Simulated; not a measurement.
# Is Cu-Os-Cu stack of (100) layers a stable metal?, part 3 of 3

Question: is the lattice of Cu-Os-Cu stack of (100) layers stable, and if so, what are its coupling constant and resistivity?

DFT PBE, scalar-relativistic, plane waves, PAW; PAW set soft_1.

So far, lowest frequency on the path (cm⁻¹): step 5 (lattice stability: q 2×2×1, k 6×6×1) -347; step 6 (k-mesh 9×9×1, q mesh 3×3×1) -129.

## (7) Phonons: Fermi–Dirac smearing of 0.3 eV

The phonons are repeated on the same meshes with a wide Fermi–Dirac smearing, to see whether the soft mode comes from sharp features of the Fermi surface.

Input file input.yaml:

```yaml
crystal:
  lattice:
    - [2.5644139365, 0.0, 0.0]
    - [0.0, 2.5644139365, 0.0]
    - [0.0, 0.0, 31.4635181842]
  atoms:
    - { symbol: Cu, position: [0.0, 0.0, 0.1741756883] }
    - { symbol: Os, position: [0.5, 0.5, 0.2356977359] }
    - { symbol: Cu, position: [0.0, 0.0, 0.2972197835] }
  periodic: [true, true, false]
kpoints:
  mp_grid: { grid: [9, 9, 1] }
hamiltonian:
  xc: pbe
  pseudopotentials: { kind: paw, paw: { folder: soft_1 } }
scf:
  occupations: { method: fermi_dirac, width: 0.3 }
output:
  eigenvalues: true
phonons:
  method: dfpt
  qmesh: [3, 3, 1]
  temperatures: { t_max: 1000, t_step: 50 }
  qpath:
    path: [[0.0, 0.0, 0.0], [0.0, 0.5, 0.0], [0.5, 0.5, 0.0], [0.0, 0.0, 0.0]]
    npoints: 10
```

Launch:

```sh
$ dft run input.yaml --threads 4 --pin off --max-ram 12288MiB --backend cpu --events-out ev --progress --plain --runs-dir out
```

Numbers of over 12 decimals in the logs are rounded to 6 here.

Log:

```text
[...]
band count auto-derived: 38 (N_el = 54.0; filled up to band 27; 33 by the electrons, moments and atoms)
[...]
Crystal: 3 atoms, lattice volume = 206.911 Å³
Basis set: ecut = 420 eV, 4077 PW (Γ), exchange–correlation on 36×36×432 points (8 copies of the dense FFT grid, shifted against one another)
Bands: 38, of which v1, the nominal top of the filled ones, is band 27 counted from 1 (26 counted from 0)
Symmetry: 16 space group operations
k-points: 15 of 81 (irreducible under 8 space group operations)
[...]
SCF iter   1: F=—  HF=-24639.401201 eV  |F-HF|=—  |Δ(HF+E_count)|=         —  Δρ=1.81e-1  dr2=7.87e1  ethr=3.10e-3  ⟨swp⟩=16.9  Hψ=4604  notcnv=0
[...]
SCF iter  14: F=-24634.281740 eV  HF=-24634.281740 eV  |F-HF|=8.37e-11  |Δ(HF+E_count)|=   4.76e-9  Δρ=4.98e-8  dr2=2.17e-12  ethr=1.00e-12  ⟨swp⟩=19.3  Hψ=5442  notcnv=0
SCF 1 converged in 14 iterations: F = -24634.281740 eV  dr2 = 2.17e-12
[...]
SCF converged after 14 iterations
Free energy (F): -24634.281740 eV
[...]
Internal energy: -24633.528285 eV  (E = F + TS)
E sigma→0 (E₀):  -24633.905012 eV
Entropy (-TS):   -0.753454 eV (-251.151 meV/atom)
Fermi energy:    -4.751059 eV
[...]
--- Band table (eV; the first three rows and the last of 15) ---
  k-point 0: bands = [... 23 lower, -6.9599, -6.6155, -6.5965, -5.3096, -4.0747, -4.0747, -3.9137, -2.5040, ... 7 higher]
  k-point 1: bands = [... 23 lower, -6.9351, -6.6836, -6.6777, -5.1527, -4.8931, -4.0171, -2.9534, -2.6549, ... 7 higher]
  k-point 2: bands = [... 23 lower, -6.8499, -6.8474, -6.6257, -5.7030, -3.9488, -3.9101, -3.8814, -1.3231, ... 7 higher]
  k-point 14: bands = [... 23 lower, -6.2909, -5.9840, -4.4014, -1.9091, -1.8661, 0.2085, 0.8724, 2.5926, ... 7 higher]
  ° read free of the cell's end (the report's vacuum.weakly_bound_levels)
[...]
ASR residual: 3.786e-4 → 0.000e0 eV/Å²; symmetrization residual: 1.922e-5 eV/Å²
[...]
ASR residual per site (eV/Å²): 2.83e-4 3.79e-4 2.82e-4
  Γ frequencies (cm⁻¹): 0.00 0.00 0.00 106.77 106.77 126.30 126.30 156.94 194.28
--- Phonons (arbitrary-q DFPT): 3 irreducible q on the 3×3×1 mesh ---
[...]
interpolated dispersion: 31 rows × 9 modes
[...]
```

Elapsed: 2.7 min, on 4 threads of Arm Neoverse V2, shared host; peak memory 1.6 GiB.

Numbers from this step:

* share of imaginary modes in the plain interpolation between solved wavevectors: 0.0151
* highest frequency, solved or plainly interpolated: 211.7 cm⁻¹

Solved on the 3×3×1 mesh alone; all other wavevectors are interpolated. Phonon branches along the path, in cm⁻¹:

| point | branch 1 | branch 2 | branch 3 | branch 4 | branch 5 | branch 6 | branch 7 | branch 8 | branch 9 |
| --- | --- | --- | --- | --- | --- | --- | --- | --- | --- |
| Γ | 0 | 0 | 0 | 107 | 107 | 126 | 126 | 157 | 194 |
| X | -26 | 78 | 91 | 91 | 98 | 163 | 194 | 206 | 212 |
| M | 106 | 111 | 111 | 160 | 169 | 192 | 192 | 203 | 203 |
| Γ | 0 | 0 | 0 | 107 | 107 | 126 | 126 | 157 | 194 |

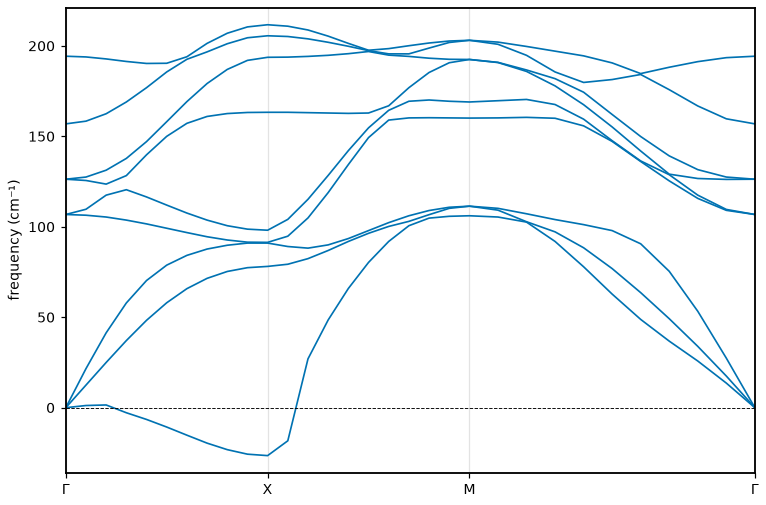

Phonon branches along the path.

Lowest modes at the softest wavevector of the mesh. Modes at q = (0.333, 0.000, 0.000), with each element's share of the kinetic energy (negative means imaginary):

| mode | frequency (cm⁻¹) | Cu % | Os % |
| --- | --- | --- | --- |
| 1 | -18.2 | 12 | 88 |
| 2 | 69.8 | 23 | 77 |
| 3 | 86.7 | 48 | 52 |
| 4 | 95.2 | 100 | 0 |
| 5 | 104.9 | 88 | 12 |
| 6 | 160.1 | 99 | 1 |

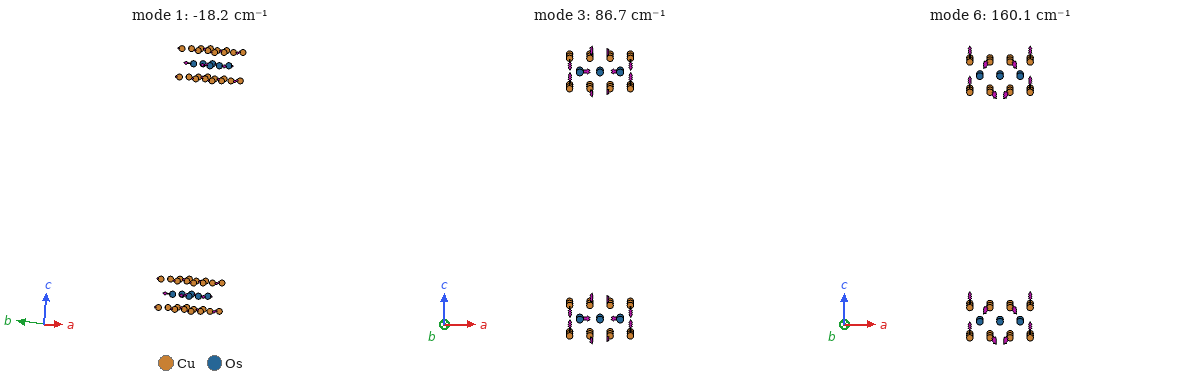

Displacement patterns of modes 1, 3 and 6 at q = (0.333, 0.000, 0.000); arrows are exaggerated. 3×2×2 cells are drawn. Some periodic images of atoms are drawn too.

Among the solved wavevectors the lowest mode, translations apart, is -18.2 cm⁻¹, imaginary.

## (8) What came out

| Quantity | Value |
| --- | --- |
| phonon run of the rows without a label of their own | PBE, q 3×3×1, k 9×9×1 |
| softest mode on the q mesh | -121 cm⁻¹ at q = (0.333, -0.333, 0) |
| highest frequency, solved or plainly interpolated | 205 cm⁻¹ |

In words: The lattice is dynamically unstable at this level: a mode at q = (0.333, -0.333, 0) is imaginary, 121i cm⁻¹, so no harmonic coupling constant or resistivity is defined for this structure. These meshes are coarse, and single modes of a metal can move by tens of cm⁻¹ with the k mesh. The coarser mesh found an imaginary mode at another wavevector, which this mesh lacks. Spin–orbit coupling, left out here, matters for Os. The structure was built by hand as an ordered model, and its stability against other phases was not tested.

[Logs are printed without paths, hosts, clocks, repeated set-up lines and the standing remarks that a program may print on its own settings, such as how far it seeks lower states.]

[Hosts, paths, dates, database ids (printed as entryN), source tags and the programs' standing remarks are cut or masked in the printed files.]
